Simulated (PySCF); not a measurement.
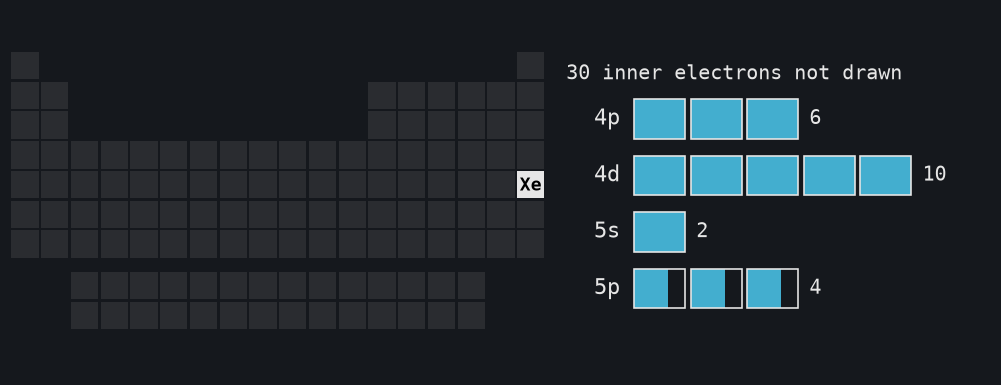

Left, the place of xenon in the periodic table; right, the outer shells of the nominal configuration: a box for each of the 2l + 1 orbitals, shaded by the share of the shell that is filled, with the electron count at the right.

## Atomic calculation, with input and output: Xe²⁺

- system: Xe²⁺, configuration 1s2 2s2 2p6 3s2 3p6 3d10 4s2 4p6 4d10 5s2 5p4, multiplicity 3.
- method: unrestricted PBE0, jorge-DZP-DKH, spin-free X2C-1e, Gaussian nucleus (PySCF)

### Input file
```python
from pyscf import gto, scf, dft, mp, cc
import basis_set_exchange as bse
mol = gto.M(atom="Xe 0 0 0", charge=2, spin=2, symmetry="D2h",
            basis=gto.basis.parse(bse.get_basis("jorge-DZP-DKH", elements=["Xe"], fmt="nwchem", header=False)),
            nucmod="G")
mf = dft.UKS(mol, xc="PBE0").sfx2c1e()
mf.irrep_nelec = {'Ag': (9, 9), 'B1g': (2, 2), 'B2g': (2, 2), 'B3g': (2, 2), 'B1u': (4, 3), 'B2u': (4, 4), 'B3u': (4, 3)}
mf.kernel()
```

The script is an equivalent of what the driver set up; the driver started from orbitals of its own, so the log can be shorter than this script's would be, and it computed the properties (radii, ⟨L²⟩, response) afterwards. It held the occupations shell by shell, which the script's counts by irreducible representation don't always enforce.

The run was one of a batch that the task file lists, launched with:
```bash
OMP_NUM_THREADS=1 python <driver script> TASK.json OUT
```

### The program's output (extracts)
```
damping factor = 0
level_shift factor = 0
DIIS = <class 'pyscf.scf.diis.CDIIS'>
diis_start_cycle = 1
diis_space = 10
diis_damp = 0
SCF conv_tol = 1e-09
SCF conv_tol_grad = None
number electrons alpha = 27  beta = 25
XC functionals = PBE0
    C. Adamo and V. Barone.,  J. Chem. Phys. 110, 6158 (1999)
    M. Ernzerhof and G. E. Scuseria.,  J. Chem. Phys. 110, 5029 (1999)
cycle= 1 E= -7438.18475551487  delta_E= -0.0085  |g|= 0.0195  |ddm|= 0.331
cycle= 2 E= -7438.18479587286  delta_E= -4.04e-05  |g|= 0.00406  |ddm|= 0.0188
cycle= 3 E= -7438.18479818307  delta_E= -2.31e-06  |g|= 0.000586  |ddm|= 0.00653
cycle= 4 E= -7438.18479821195  delta_E= -2.89e-08  |g|= 1.56e-05  |ddm|= 0.000497
cycle= 5 E= -7438.18479821209  delta_E= -1.36e-10  |g|= 1.01e-06  |ddm|= 4.22e-05
converged SCF energy = -7438.18479821209  <S^2> = 2.0006324  2S+1 = 3.0004215
```

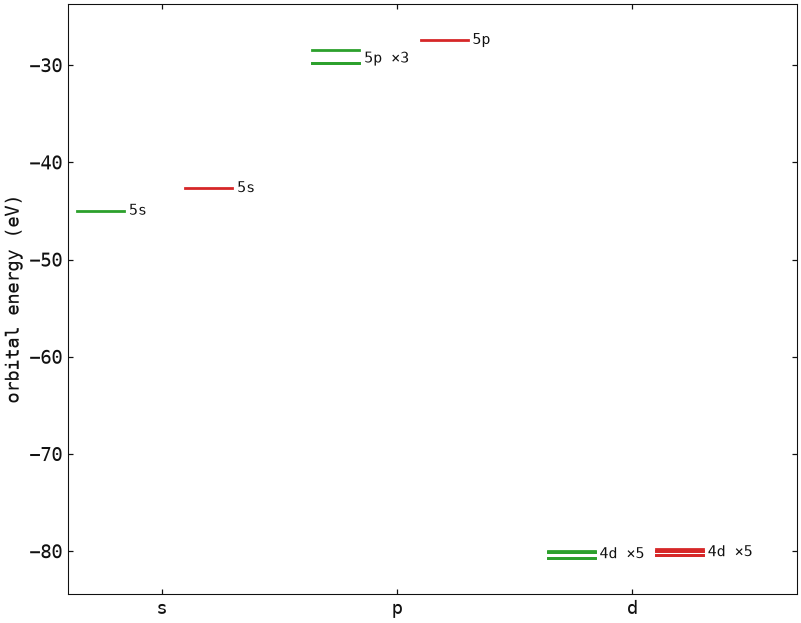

Orbital energies of the mean field, from the top down to −80.7 eV, by angular momentum, α spin at the left of each column and β at the right; ×n counts the orbitals under one label. The highest filled orbital is 5p β at −27.4 eV, the lowest empty one p β at −24.9 eV.

### Results in brief

- outcome: converged
- total energy: −7438.1848 hartree
- ⟨S²⟩: 2.001
- ⟨L²⟩: 2.00
- SCF iterations: 5
- hardware: 1 thread of Intel Xeon @ 2.50GHz, 108 GiB of memory available, shared host
- wall time: 0.56 s
